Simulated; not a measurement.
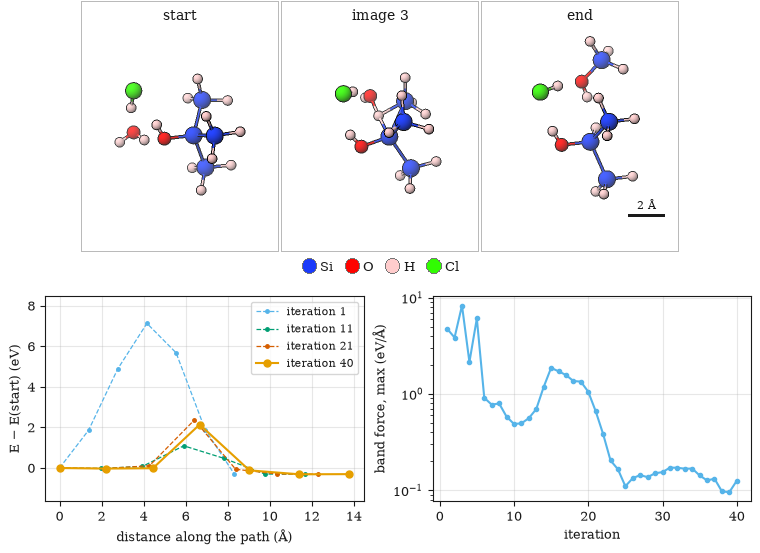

A nudged-elastic-band calculation for Si₄H₁₃O₂Cl. Images are numbered from 0 (start) to 6 (end). The plot follows the band through its iterations. The picture is a ball-and-stick view, seen at a tilt.

These are results of RKS PBE0-D4/def2-SVP, not measurements. Set-up: 5 movable images; climbing image.

Question: How did the profile develop, and is the result final?

Answer: The result isn't final. The band hadn't converged when the run stopped after 40 iterations. The largest component of the band force went from 4.8 to 0.13 eV/Å. The barrier read from it is provisional, though the highest image hardly moved in the last two iterations. The largest force component is 0.43 eV/Å at the start and 0.45 eV/Å at the end; unless such forces sit on atoms held in place, that end is no minimum, and the barrier measured from it can be far off. The first iteration put the highest image at 7.13 eV. Forward barrier 2.14 eV, backward barrier 2.45 eV, with image 3 at the top; the reaction energy is −0.30 eV. Image 5 lies below both ends, at −0.31 eV, which may mean an intermediate minimum or an end that is no minimum.

The run behind this (20 atoms in its input) lasted 3.9 min of wall time on one NVIDIA H100 GPU, with 4 threads of AMD EPYC 7R13. Command: `dft run in.yaml --threads 4 --pin off --events-out ev --progress --plain --max-ram 46080MiB --backend cuda --devices 0, --max-vram 37GiB`. The host and GPU were shared, and the program was a development build.
